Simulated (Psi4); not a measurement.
**Excited-state calculation of CH2AlN**

The run: excited-state calculation of CH2AlN, SMILES N#[C][AlH2]. Method and program: TDA (wB97X)/6-31G*, RKS (Psi4 1.11).

The geometry comes from this level: PBE0-D4/def2-TZVP.

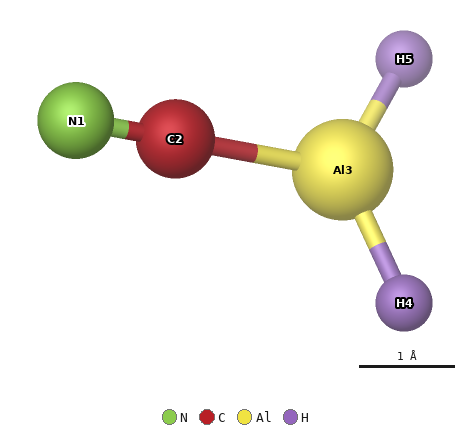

The structure as given in the input (ball-and-stick view, seen at a tilt; atoms are numbered from 1 in the order of the input). Sticks mark near contacts.

## Input file (input.dat)
```python
memory 1.6 GB

molecule {
  0 1
  N      1.382300    -1.346000     1.394200
  C      0.714200    -0.698000     0.711800
  Al    -0.407200     0.390000    -0.434600
  H     -1.629700    -0.322900    -1.120200
  H     -0.009700     1.903200    -0.592600
  symmetry c1
}

set {
  basis                6-31G*
  puream               true
  scf_type             pk
  dft_radial_points    99
  dft_spherical_points 590
  save_jk              true
}

from psi4.driver.procrouting.response.scf_response import tdscf_excitations
e, wfn = energy("wb97x", return_wfn=True)
states = tdscf_excitations(wfn, states=1, tda=True)
print_variables()
```

Hardware: 1 thread of Intel Xeon @ 2.50GHz (Skylake/Cascade Lake), 12 GiB of memory available, shared host.

Launch command:
```bash
psi4 -n 1 input.dat output.dat
```

## The program's output
```
Psi4 1.11 release

   => Loading Basis Set <=

    Name: 6-31G*
    Role: ORBITAL
    Keyword: BASIS

         ---------------------------------------------------------
                                   SCF
                              RKS Reference
                        1 Threads,   1525 MiB Core
         ---------------------------------------------------------

  ==> Geometry <==

    Molecular point group: c1
    Full point group: C1

    Geometry (in Angstrom), charge = 0, multiplicity = 1:

       Center              X                  Y                   Z               Mass
    ------------   -----------------  -----------------  -----------------  -----------------
         N            1.104342448041    -1.071298190028     1.128522969997    14.003074004430
         C            0.436242448041    -0.423298190028     0.446122969997    12.000000000000
         AL          -0.685157551959     0.664701809972    -0.700277030003    26.981538530000
         H           -1.907657551959    -0.048198190028    -1.385877030003     1.007825032230
         H           -0.287657551959     2.177901809972    -0.858277030003     1.007825032230

  Running in c1 symmetry.

  Rotational constants: A =      4.25710  B =      0.16386  C =      0.15779 [cm^-1]
  Rotational constants: A = 127624.57772  B =   4912.52526  C =   4730.44117 [MHz]
  Nuclear repulsion =   69.014155576228063

  Charge       = 0
  Multiplicity = 1
  Electrons    = 28
  Nalpha       = 14
  Nbeta        = 14

  ==> Algorithm <==

  SCF Algorithm Type is PK.
  DIIS enabled.
  MOM disabled.
  Fractional occupation disabled.
  Guess Type is SAD.
  Energy threshold   = 1.00e-06
  Density threshold  = 1.00e-06
  Integral threshold = 1.00e-12

  ==> Primary Basis <==

  Basis Set: 6-31G*
    Blend: 6-31G*
    Number of shells: 24
    Number of basis functions: 50
    Number of Cartesian functions: 53
    Spherical Harmonics?: true
    Max angular momentum: 2

  ==> DFT Potential <==

   => LibXC <=

    Version 7.1.2

   => Composite Functional: WB97X <=

    wB97X Hyb-GGA Exchange-Correlation Functional

    Deriv               =              1
    GGA                 =           TRUE
    Meta                =          FALSE

    Exchange Hybrid     =           TRUE
    MP2 Hybrid          =          FALSE

   => Exchange-Correlation Functionals <=

    1.0000   wB97X range-separated functional

   => Exact (HF) Exchange <=

    0.8423            HF,LR [omega = 0.3000]
    0.1577               HF

   => LibXC Density Thresholds  <==

    XC_HYB_GGA_XC_WB97X:  1.00E-14

   => Molecular Quadrature <=

    Radial Scheme          =       TREUTLER
    Pruning Scheme         =           NONE
    Nuclear Scheme         =       TREUTLER

    Blocking Scheme        =         OCTREE
    BS radius alpha        =              1
    Pruning alpha          =              1
    Radial Points          =             99
    Spherical Points       =            590
    Total Points           =         280559
    Total Blocks           =           2083
    Max Points             =            256
    Max Functions          =             49
    Weights Tolerance      =       1.00E-15

  ==> Integral Setup <==

  Using in-core PK algorithm.
   Calculation information:
      Number of atoms:                   5
      Number of AO shells:              24
      Number of primitives:             65
      Number of atomic orbitals:        53
      Number of basis functions:        50

      Integral cutoff                 1.00e-12
      Number of threads:                 1

  Performing in-core PK
  Using 2440350 doubles for integral storage.
  We computed 42423 shell quartets total.
  Whereas there are 45150 unique shell quartets.

  Computing range-separated integrals for PK
  We computed 42423 wK shell quartets total.
  Whereas there are 45150 wK unique shell quartets.

  ==> DiskJK: Disk-Based J/K Matrices <==

    J tasked:                  Yes
    K tasked:                  Yes
    wK tasked:                 Yes
    Omega:               3.000E-01
    Memory [MiB]:              803
    Schwarz Cutoff:          1E-12

  Cached 100.0% of DFT collocation blocks in 0.333 [GiB].

  Minimum eigenvalue in the overlap matrix is 3.0420327719E-03.
  Reciprocal condition number of the overlap matrix is 7.9769020375E-04.
    Using symmetric orthogonalization.

  ==> Pre-Iterations <==

  SCF Guess: Superposition of Atomic Densities via on-the-fly atomic UHF (no occupation information).

   -------------------------
    Irrep   Nso     Nmo
   -------------------------
     A         50      50
   -------------------------
    Total      50      50
   -------------------------

  ==> Iterations <==

                        Total Energy        Delta E     RMS |[F,P]|

   @RKS iter SAD:  -335.26878155146068   -3.35269e+02   0.00000e+00
   @RKS iter   1:  -336.35173859840739   -1.08296e+00   6.69280e-03 ADIIS/DIIS
   @RKS iter   2:  -336.35318672782273   -1.44813e-03   7.24462e-03 ADIIS/DIIS
   @RKS iter   3:  -336.40944261833869   -5.62559e-02   1.44702e-03 ADIIS/DIIS
   @RKS iter   4:  -336.41192141109951   -2.47879e-03   2.25791e-04 ADIIS/DIIS
   @RKS iter   5:  -336.41199709884347   -7.56877e-05   3.12237e-05 DIIS
   @RKS iter   6:  -336.41200028851421   -3.18967e-06   5.14123e-06 DIIS
   @RKS iter   7:  -336.41200042607039   -1.37556e-07   7.06678e-07 DIIS
  Energy and wave function converged.

  ==> Post-Iterations <==

   Electrons on quadrature grid:
      Ntotal   =   28.0000001374 ; deviation = 1.374e-07

    Orbital Energies [Eh]
    ---------------------

    Doubly Occupied:

       1A    -56.093978     2A    -14.418142     3A    -10.280179
       4A     -4.285641     5A     -2.840538     6A     -2.832615
       7A     -2.830552     8A     -1.025605     9A     -0.629489
      10A     -0.509079    11A     -0.459982    12A     -0.452220
      13A     -0.450950    14A     -0.425289

    Virtual:

      15A     -0.017876    16A      0.091650    17A      0.108763
      18A      0.117460    19A      0.144410    20A      0.176317
      21A      0.188787    22A      0.268286    23A      0.296094
      24A      0.336199    25A      0.530719    26A      0.574637
      27A      0.587845    28A      0.651720    29A      0.660766
      30A      0.733353    31A      0.739735    32A      0.746132
      33A      0.812260    34A      0.945123    35A      0.945828
      36A      0.956249    37A      1.107393    38A      1.189381
      39A      1.275242    40A      1.631268    41A      1.632509
      42A      1.714358    43A      1.717628    44A      1.723161
      45A      2.081532    46A      2.082424    47A      2.707308
      48A      2.715182    49A      2.745101    50A      3.105103

    Final Occupation by Irrep:
              A
    DOCC [    14 ]
    NA   [    14 ]
    NB   [    14 ]

  @RKS Final Energy:  -336.41200042607039

   => Energetics <=

    Nuclear Repulsion Energy =             69.0141555762280632
    One-Electron Energy =                -600.2195927282118646
    Two-Electron Energy =                 217.8726972962078605
    DFT Exchange-Correlation Energy =     -23.0792605702944478
    Empirical Dispersion Energy =           0.0000000000000000
    VV10 Nonlocal Energy =                  0.0000000000000000
    Total Energy =                       -336.4120004260703354

Computation Completed

Properties will be evaluated at   0.000000,   0.000000,   0.000000 [a0]

Properties computed using the SCF density matrix

 Multipole Moments:

 ------------------------------------------------------------------------------------
     Multipole            Electronic (a.u.)      Nuclear  (a.u.)        Total (a.u.)
 ------------------------------------------------------------------------------------

 L = 1.  Multiply by 2.5417464519 to convert [e a0] to [Debye]
 Dipole X            :          0.6667699           -1.4258200           -0.7590501
 Dipole Y            :         -0.6467397            1.3831863            0.7364467
 Dipole Z            :          0.6821187           -1.4576532           -0.7755345
 Magnitude           :                                                    1.3114742

 ------------------------------------------------------------------------------------

	total time  =          6 seconds =       0.10 minutes

******************************************************************************************
**********                               WARNING                                **********
**********       The names of excited state variables changed between 1.5       **********
**********     and 1.6. For a quick solution, remove the symmetry specifier     **********
**********   from the variable name. For full details, see 'Notes on Psivars'   **********
**********                        in the documentation.                         **********
******************************************************************************************

         ---------------------------------------------------------
                         TDSCF excitation energies
         ---------------------------------------------------------

  ==> Options <==

     Residual threshold  : 1.0000e-04
     Initial guess       : denominators
     Reference           : RHF
     Solver type         : TDA (Davidson)

  ==> Requested Excitations <==

      1 singlet states with A symmetry

  ==> Seeking the lowest 1 singlet states with A symmetry

                         Generalized Davidson Solver

  ==> Options <==

    Max number of iterations        = 60
    Eigenvector tolerance           = 1.0000e-04
    Max number of expansion vectors = 200

  => Iterations <=
                           Max[D[value]]     Max[|R|]   # vectors
  DavidsonSolver iter   1:   2.09033e-01  3.74273e-02      4
  DavidsonSolver iter   2:   5.54989e-03  1.03983e-02      5
  DavidsonSolver iter   3:   6.08195e-04  7.99708e-03      6
  DavidsonSolver iter   4:   7.43145e-05  1.66523e-03      7
  DavidsonSolver iter   5:   5.13920e-06  7.03273e-04      8
  DavidsonSolver iter   6:   1.73166e-06  2.63149e-04      9
  DavidsonSolver iter   7:   8.73035e-08  6.79563e-05     10      Converged

******************************************************************************************
**********                               WARNING                                **********
**********  Length-gauge rotatory strengths are **NOT** gauge-origin invariant  **********
******************************************************************************************

                                    Excitation Energy         Total Energy        Oscillator Strength             Rotatory Strength
     #   Sym: GS->ES (Trans)        au              eV              au          au (length)    au (velocity)    au (length)    au (velocity)
    ---- -------------------- --------------- --------------- --------------- --------------- --------------- --------------- ---------------
     1        A->A (1 A)       0.20279         5.51830        -336.20921       0.0000          0.0000          0.0000          0.0000

Contributing excitations
Only contributions with abs(coeff) > 1.00e-01 will be printed:

Excited State    1 (1 A):   0.20279 au   224.68 nm f = 0.0000
  Sums of squares: Xssq =  1.000000e+00
     11a  ->  19a     0.148964 ( 2.219%)
     14a  ->  15a     0.977196 (95.491%)

******************************************************************************************
**********                               WARNING                                **********
**********       The names of excited state variables changed between 1.5       **********
**********     and 1.6. For a quick solution, remove the symmetry specifier     **********
**********   from the variable name. For full details, see 'Notes on Psivars'   **********
**********                        in the documentation.                         **********
******************************************************************************************

  Variable Map:
  ----------------------------------------------------------------------------
  "CURRENT ENERGY"              =>    -336.412000426070
  "CURRENT REFERENCE ENERGY"    =>    -336.412000426070
  "DD SOLVATION ENERGY"         =>       0.000000000000
  "DFT FUNCTIONAL TOTAL ENERGY" =>    -336.412000426070
  "DFT TOTAL ENERGY"            =>    -336.412000426070
  "DFT VV10 ENERGY"             =>       0.000000000000
  "DFT XC ENERGY"               =>     -23.079260570294
  "GRID ELECTRONS ALPHA"        =>      14.000000068687
  "GRID ELECTRONS BETA"         =>      14.000000068687
  "GRID ELECTRONS TOTAL"        =>      28.000000137373
  "NUCLEAR REPULSION ENERGY"    =>      69.014155576228
  "ONE-ELECTRON ENERGY"         =>    -600.219592728212
  "PCM POLARIZATION ENERGY"     =>       0.000000000000
  "PE ENERGY"                   =>       0.000000000000
  "SCF ITERATION ENERGY"        =>    -336.412000426070
  "SCF ITERATIONS"              =>       7.000000000000
  "SCF TOTAL ENERGY"            =>    -336.412000426070
  "TWO-ELECTRON ENERGY"         =>     217.872697296208
  "XC GRID RADIAL POINTS"       =>      99.000000000000
  "XC GRID SPHERICAL POINTS"    =>     590.000000000000
  "XC GRID TOTAL POINTS"        =>  280559.000000000000

  Array Variable Map:
  ----------------------------------------------------------------------------
  "CURRENT DIPOLE"              =>      -0.759050085263 ... -0.775534487811 1 by 3
  "SCF DIPOLE"                  =>      -0.759050085263 ... -0.775534487811 1 by 3
  "SCF TOTAL ENERGIES"          =>    -335.268781551461 ... -336.412000426070 1 by 8

    Psi4 run time: 0:00:14.16
```

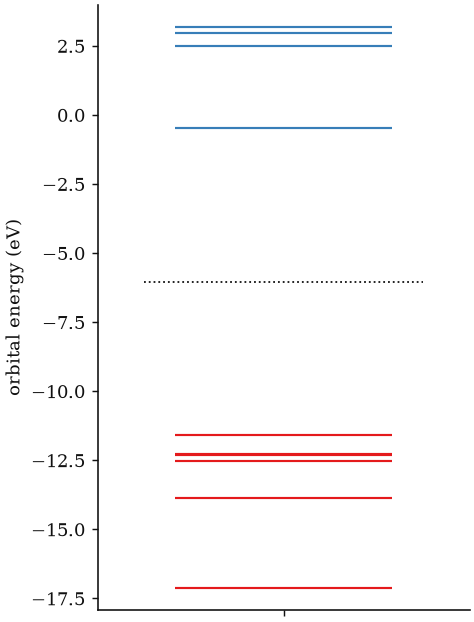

Orbital energies near the frontier; the dotted line parts filled from empty levels, and levels within 0.02 eV of each other stand side by side. Highest filled −11.57 eV, lowest empty −0.49 eV, 11.08 eV apart.

## Summary

```csv
quantity,value
outcome,converged
total energy,−336.412000 hartree
basis functions,50
HOMO,−11.57 eV
LUMO,−0.49 eV
dipole moment,3.33 D
lowest excitation,5.52 eV
wall time,16 s
peak memory,0.59 GiB
```
